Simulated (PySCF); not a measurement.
## C₈H₁₃O₂ (charge −1): geometry relaxation

The run: geometry relaxation of C₈H₁₃O₂, charge −1. Method and program: PBE0-D3(BJ)/ma-def2-SVP geometry optimisation, gas phase (PySCF 2.14.0).

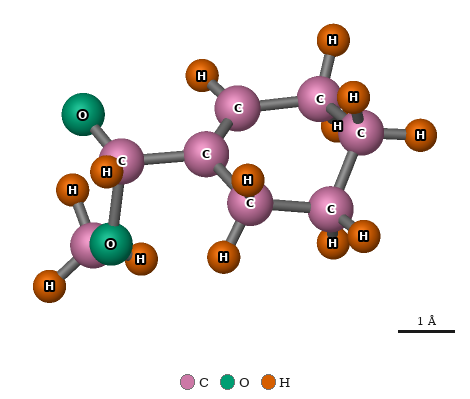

The starting structure (ball-and-stick view, seen at a tilt). Bond lengths as drawn: C–C 1.32 to 1.54 Å, C–H 1.08 to 1.13 Å and C–O 1.26 to 1.59 Å.

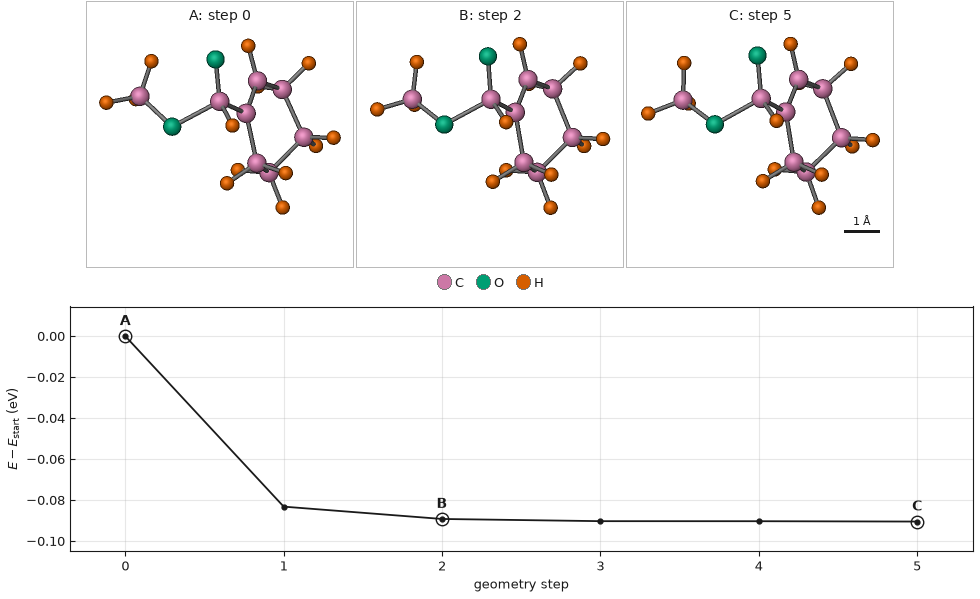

Frames of the relaxation (ball-and-stick view, seen at a tilt) above the curves, on which the letters mark them (steps are counted from 0).

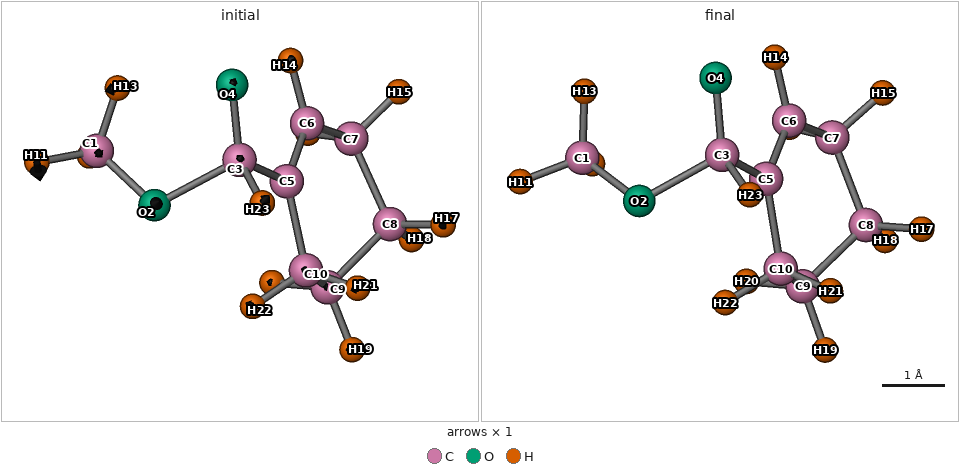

Before (left) and after (right) the relaxation, at one scale (ball-and-stick view, seen at a tilt). The black arrows give the displacements, at true length. The largest move after the best rigid fit is that of H11, 0.43 Å. By element the largest moves are H 0.43 Å, O 0.24 Å, C 0.15 Å. Among the contacts that change: O2–C3 1.592 → 1.548 Å, C3–O4 1.264 → 1.280 Å, C5–C6 1.323 → 1.339 Å, C6–H14 1.081 → 1.098 Å. Among the angles that change: O2–C1–H13 107.8° → 110.9°, C7–C6–H14 117.3° → 120.1°, C5–C6–H14 118.2° → 115.6°. The energy falls by 0.090 eV in 5 geometry steps. The largest force component goes from 0.81 to 0.018 eV/Å. (Atoms are counted from 1 in the order of the input.)

The input and output of the run follow.

### Input file
```
{"job": {"xc": "PBE0", "basis": "ma-def2-SVP", "d3": "d3bj", "grid": 1, "kind": "geom"}, "charge": -1, "multiplicity": 1}
C      3.138705    -0.498573     0.253653
O      2.476262    -0.186959    -0.913710
C      1.669304     1.177690    -0.763831
O      2.182340     1.989348     0.057579
C      0.261246     0.637984    -0.455544
C     -0.297346     0.842003     0.726274
C     -1.651090     0.325819     1.129337
C     -2.447009    -0.126156    -0.092940
C     -1.565244    -0.991063    -0.988580
C     -0.411806    -0.154865    -1.537170
H      4.150382    -0.866967     0.028767
H      2.605241    -1.269181     0.841321
H      3.214647     0.423338     0.855977
H      0.254613     1.413167     1.460154
H     -2.204289     1.102857     1.670011
H     -1.529727    -0.519773     1.819815
H     -2.771176     0.752517    -0.656938
H     -3.343087    -0.677435     0.216356
H     -2.154589    -1.414610    -1.810039
H     -1.163776    -1.819562    -0.399754
H     -0.785440     0.536278    -2.302895
H      0.341835    -0.789899    -2.008681
H      1.681524     1.469786    -1.858740
```

The first line tells a small driver script what to run in PySCF; the rest is the geometry in Å.

Launch command:
```bash
OMP_NUM_THREADS=1 python <driver script> task.json out
```

### Output
```
step   0  E = -462.27990098  max force = 0.015702
step   1  E = -462.28295731  max force = 0.002474
step   2  E = -462.28317837  max force = 0.001358
step   3  E = -462.28321776  max force = 0.000523
step   4  E = -462.28321862  max force = 0.000512
step   5  E = -462.28322487  max force = 0.000351
optimisation converged
```

### Trajectory as extended XYZ (Å, eV, eV/Å), 6 frames, from step=0 to step=5
```
23
Properties=species:S:1:pos:R:3:forces:R:3 step=0 energy=-12579.27684
C     3.1387   -0.4986    0.2536   -0.2391   0.1143  -0.1826
O     2.4763   -0.1870   -0.9137   -0.1104   0.1797  -0.2565
C     1.6693    1.1777   -0.7638   -0.3122  -0.4417  -0.5049
O     2.1823    1.9893    0.0576    0.2161   0.5448   0.4489
C     0.2612    0.6380   -0.4555    0.6146  -0.0951  -0.8074
C    -0.2974    0.8420    0.7263   -0.7831  -0.0983   0.7315
C    -1.6511    0.3258    1.1293    0.1348   0.0929  -0.6435
C    -2.4470   -0.1262   -0.0929    0.3600  -0.4159   0.3094
C    -1.5652   -0.9911   -0.9886   -0.0677   0.6611  -0.1966
C    -0.4118   -0.1549   -1.5372   -0.1889  -0.1743   0.5378
H     4.1504   -0.8670    0.0288    0.2803  -0.1581   0.0015
H     2.6052   -1.2692    0.8413   -0.0398  -0.2140   0.2156
H     3.2146    0.4233    0.8560    0.1614   0.0649   0.2620
H     0.2546    1.4132    1.4602    0.4345   0.3359   0.2524
H    -2.2043    1.1029    1.6700   -0.1504   0.1590   0.2241
H    -1.5297   -0.5198    1.8198   -0.0531  -0.2107   0.2811
H    -2.7712    0.7525   -0.6569   -0.1700   0.2954  -0.1925
H    -3.3431   -0.6774    0.2164   -0.2786  -0.0795   0.0514
H    -2.1546   -1.4146   -1.8100   -0.1371  -0.2001  -0.1913
H    -1.1638   -1.8196   -0.3997    0.1289  -0.3381   0.1675
H    -0.7854    0.5363   -2.3029   -0.0726   0.1675  -0.3183
H     0.3418   -0.7899   -2.0087    0.2441  -0.1353  -0.1988
H     1.6815    1.4698   -1.8587    0.0283  -0.0545   0.0093
23
Properties=species:S:1:pos:R:3:forces:R:3 step=1 energy=-12579.36000
C     3.1075   -0.4563    0.1568    0.0825  -0.0187  -0.0493
O     2.5440    0.0135   -1.0168   -0.0532   0.0190   0.1272
C     1.6418    1.2641   -0.7699    0.0571   0.0410  -0.0739
O     2.1168    2.1068    0.0674    0.0014  -0.0447   0.0231
C     0.2774    0.6368   -0.4319   -0.0079   0.0139  -0.0222
C    -0.2997    0.8556    0.7572    0.1012  -0.0032   0.0043
C    -1.6406    0.3128    1.1520   -0.0589  -0.0557   0.1270
C    -2.4287   -0.1946   -0.0515   -0.0560   0.0746  -0.0610
C    -1.5383   -1.0305   -0.9624   -0.0019  -0.1205   0.0491
C    -0.3764   -0.2010   -1.4927    0.0135   0.0148  -0.1044
H     4.0859   -0.9292   -0.0681   -0.0633  -0.0024   0.0090
H     2.4795   -1.2185    0.6783   -0.0101   0.0367  -0.0374
H     3.2789    0.3834    0.8593    0.0014  -0.0015   0.0153
H     0.2699    1.4781    1.4602   -0.0257   0.0134  -0.0369
H    -2.2237    1.0876    1.6872    0.0166  -0.0371  -0.0230
H    -1.5190   -0.5143    1.8852   -0.0047   0.0601  -0.0271
H    -2.8028    0.6750   -0.6271    0.0028  -0.0522   0.0370
H    -3.3175   -0.7659    0.2732    0.0215   0.0052   0.0003
H    -2.1249   -1.4643   -1.7934    0.0189   0.0107   0.0216
H    -1.1386   -1.8848   -0.3807   -0.0237   0.0484  -0.0426
H    -0.7313    0.4663   -2.3061    0.0372  -0.0359   0.0260
H     0.3998   -0.8401   -1.9498   -0.0329   0.0296   0.0201
H     1.5849    1.5932   -1.8529   -0.0159   0.0047   0.0180
23
Properties=species:S:1:pos:R:3:forces:R:3 step=2 energy=-12579.36602
C     3.0737   -0.4424    0.1339    0.0229   0.0190  -0.0195
O     2.5421    0.0760   -1.0346    0.0085  -0.0309   0.0698
C     1.6345    1.3040   -0.7697   -0.0133   0.0228  -0.0124
O     2.1001    2.1380    0.0836   -0.0005  -0.0265  -0.0020
C     0.2754    0.6547   -0.4372   -0.0123   0.0034   0.0342
C    -0.3017    0.8687    0.7535    0.0349   0.0079  -0.0302
C    -1.6322    0.3027    1.1594   -0.0099  -0.0056   0.0174
C    -2.4129   -0.2302   -0.0397   -0.0135   0.0260  -0.0122
C    -1.5082   -1.0547   -0.9488   -0.0124  -0.0362   0.0059
C    -0.3609   -0.2084   -1.4897    0.0105   0.0111  -0.0242
H     4.0222   -0.9646   -0.0985   -0.0150  -0.0080  -0.0016
H     2.4008   -1.1775    0.6369   -0.0078   0.0267  -0.0215
H     3.2844    0.3718    0.8559    0.0005  -0.0104  -0.0055
H     0.2575    1.5156    1.4428   -0.0190  -0.0147  -0.0143
H    -2.2293    1.0709    1.6865    0.0061  -0.0093  -0.0098
H    -1.4939   -0.5113    1.9015    0.0081   0.0102  -0.0081
H    -2.8088    0.6261   -0.6179   -0.0004  -0.0188   0.0108
H    -3.2874   -0.8187    0.2925    0.0166  -0.0003  -0.0019
H    -2.0894   -1.5025   -1.7758    0.0103   0.0058   0.0142
H    -1.0934   -1.8987   -0.3659   -0.0001   0.0184  -0.0093
H    -0.7221    0.4408   -2.3133    0.0021  -0.0151   0.0088
H     0.4270   -0.8390   -1.9365   -0.0134   0.0119   0.0123
H     1.5665    1.6535   -1.8453   -0.0031   0.0123  -0.0009
23
Properties=species:S:1:pos:R:3:forces:R:3 step=3 energy=-12579.36709
C     3.0493   -0.4219    0.1161   -0.0087   0.0007   0.0106
O     2.5381    0.1226   -1.0476   -0.0055   0.0032  -0.0269
C     1.6213    1.3401   -0.7720    0.0183  -0.0121   0.0210
O     2.0825    2.1672    0.0903   -0.0142   0.0006  -0.0087
C     0.2699    0.6727   -0.4423   -0.0217   0.0051   0.0198
C    -0.3095    0.8838    0.7472   -0.0086  -0.0033  -0.0163
C    -1.6272    0.2937    1.1619    0.0060   0.0094  -0.0189
C    -2.3986   -0.2712   -0.0289    0.0178  -0.0012   0.0084
C    -1.4760   -1.0803   -0.9344   -0.0094   0.0180  -0.0101
C    -0.3510   -0.2108   -1.4875    0.0045  -0.0055   0.0160
H     3.9646   -0.9947   -0.1256    0.0080  -0.0061   0.0009
H     2.3392   -1.1199    0.6197    0.0014   0.0065   0.0045
H     3.3048    0.3752    0.8420    0.0087   0.0027  -0.0028
H     0.2396    1.5445    1.4306   -0.0026  -0.0073   0.0058
H    -2.2401    1.0544    1.6805   -0.0036   0.0048   0.0019
H    -1.4681   -0.5066    1.9136    0.0079  -0.0070   0.0024
H    -2.8219    0.5673   -0.6121   -0.0041   0.0026  -0.0072
H    -3.2537   -0.8811    0.3135    0.0010  -0.0048   0.0015
H    -2.0486   -1.5490   -1.7549   -0.0002  -0.0037  -0.0013
H    -1.0382   -1.9081   -0.3468    0.0104  -0.0026   0.0089
H    -0.7285    0.4215   -2.3158   -0.0123   0.0030  -0.0020
H     0.4492   -0.8272   -1.9302    0.0033  -0.0023  -0.0019
H     1.5479    1.7020   -1.8431    0.0034  -0.0005  -0.0057
23
Properties=species:S:1:pos:R:3:forces:R:3 step=4 energy=-12579.36711
C     3.0461   -0.3959    0.1046   -0.0163   0.0090   0.0137
O     2.5326    0.1495   -1.0578    0.0064  -0.0044  -0.0263
C     1.6093    1.3581   -0.7787   -0.0119  -0.0048   0.0012
O     2.0655    2.1885    0.0830   -0.0012   0.0051   0.0003
C     0.2623    0.6809   -0.4460    0.0024  -0.0007  -0.0050
C    -0.3173    0.8903    0.7431   -0.0176  -0.0025   0.0051
C    -1.6264    0.2860    1.1642    0.0078   0.0048  -0.0156
C    -2.3912   -0.3025   -0.0192    0.0136  -0.0059   0.0096
C    -1.4569   -1.1010   -0.9219   -0.0048   0.0187  -0.0113
C    -0.3509   -0.2144   -1.4858    0.0012  -0.0062   0.0170
H     3.9405   -0.9972   -0.1452    0.0109  -0.0021  -0.0015
H     2.3236   -1.0674    0.6257    0.0020  -0.0021   0.0098
H     3.3333    0.4002    0.8197    0.0089   0.0004  -0.0047
H     0.2266    1.5565    1.4249    0.0036   0.0020   0.0064
H    -2.2498    1.0423    1.6766   -0.0047   0.0059   0.0037
H    -1.4530   -0.5042    1.9233    0.0027  -0.0062   0.0044
H    -2.8336    0.5224   -0.6074   -0.0031   0.0053  -0.0081
H    -3.2324   -0.9266    0.3318   -0.0033  -0.0031   0.0015
H    -2.0234   -1.5873   -1.7363   -0.0024  -0.0047  -0.0034
H    -1.0002   -1.9149   -0.3295    0.0082  -0.0052   0.0088
H    -0.7454    0.4086   -2.3132   -0.0107   0.0052  -0.0028
H     0.4563   -0.8189   -1.9318    0.0060  -0.0038  -0.0054
H     1.5293    1.7212   -1.8496    0.0021  -0.0047   0.0026
23
Properties=species:S:1:pos:R:3:forces:R:3 step=5 energy=-12579.36728
C     3.0558   -0.3742    0.1017   -0.0108   0.0066   0.0111
O     2.5268    0.1534   -1.0620    0.0049   0.0049  -0.0181
C     1.5994    1.3622   -0.7874   -0.0071  -0.0107   0.0050
O     2.0546    2.1983    0.0688   -0.0002   0.0043  -0.0001
C     0.2558    0.6815   -0.4491    0.0083  -0.0045  -0.0119
C    -0.3221    0.8907    0.7408   -0.0067   0.0020   0.0106
C    -1.6263    0.2802    1.1665    0.0015   0.0001  -0.0030
C    -2.3901   -0.3182   -0.0123    0.0015  -0.0059   0.0030
C    -1.4527   -1.1123   -0.9153    0.0021   0.0047  -0.0030
C    -0.3562   -0.2186   -1.4854   -0.0012  -0.0003   0.0032
H     3.9435   -0.9843   -0.1515    0.0019   0.0021  -0.0030
H     2.3383   -1.0326    0.6458    0.0023  -0.0037   0.0090
H     3.3580    0.4322    0.7988    0.0048   0.0008  -0.0043
H     0.2203    1.5594    1.4214    0.0040   0.0049   0.0017
H    -2.2536    1.0341    1.6781   -0.0012   0.0020   0.0012
H    -1.4451   -0.5064    1.9278   -0.0018  -0.0018   0.0033
H    -2.8412    0.5008   -0.6026   -0.0007   0.0028  -0.0018
H    -3.2252   -0.9478    0.3437   -0.0028  -0.0007   0.0007
H    -2.0179   -1.6066   -1.7258   -0.0010  -0.0034  -0.0016
H    -0.9862   -1.9198   -0.3212    0.0012  -0.0026   0.0040
H    -0.7608    0.4009   -2.3109   -0.0036   0.0030   0.0004
H     0.4531   -0.8175   -1.9353    0.0030  -0.0019  -0.0043
H     1.5166    1.7187   -1.8601    0.0015  -0.0028  -0.0021
```

### Key numbers

```tsv
quantity	value
outcome	converged
total energy	−462.283225 hartree
point group	C1
hardware	1 CPU thread, shared host
wall time	3.1 min
peak memory	1.5 GiB
```

Hardware: one thread of Arm Neoverse V2. The machine was shared with other jobs.
